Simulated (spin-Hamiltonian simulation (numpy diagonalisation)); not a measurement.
# EPR spectrum of Cd⁺

This powder spectrum is simulated, not measured: a spin Hamiltonian for Cd⁺ (an ion with a single 5s electron) with chosen parameters was diagonalised for many field directions at 9.8 GHz.

| parameter | value |
| --- | --- |
| electron spin S | 1/2 |
| g along x, y, z | 1.9972, 1.9963, 1.9970 |
| A(¹¹³Cd) along x, y, z (MHz) | −9427, −9355, −9480 |
| isotopes | natural |
| microwave frequency (GHz) | 9.8 |
| line width, peak to peak (mT) | 2 |

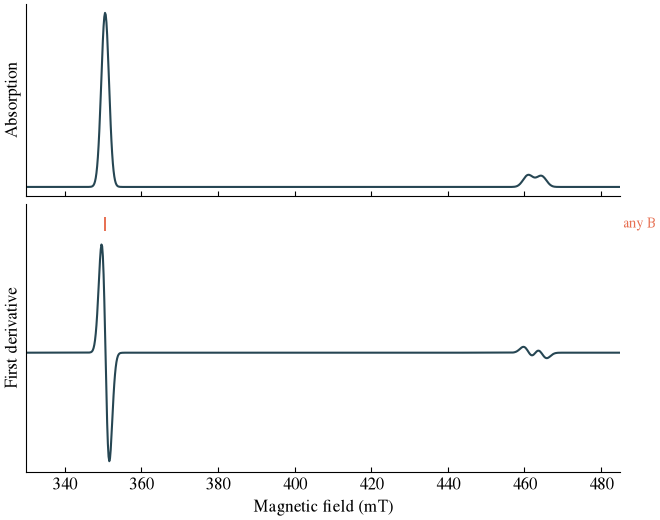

The mark above the curve shows the computed position, which hardly depends on the direction of the field, hyperfine splitting left out.

## Questions

1. Where do ¹¹³Cd atoms absorb, and why not evenly on both sides of 351 mT?

## Answers

1. At 465.9 mT for a field along z. The hyperfine coupling of 9.42 GHz isn't small beside the microwave quantum of 9.8 GHz, so electron and nuclear spin don't follow the field separately. ¹¹¹Cd, whose coupling is 4 % smaller, absorbs at 462.4 mT.
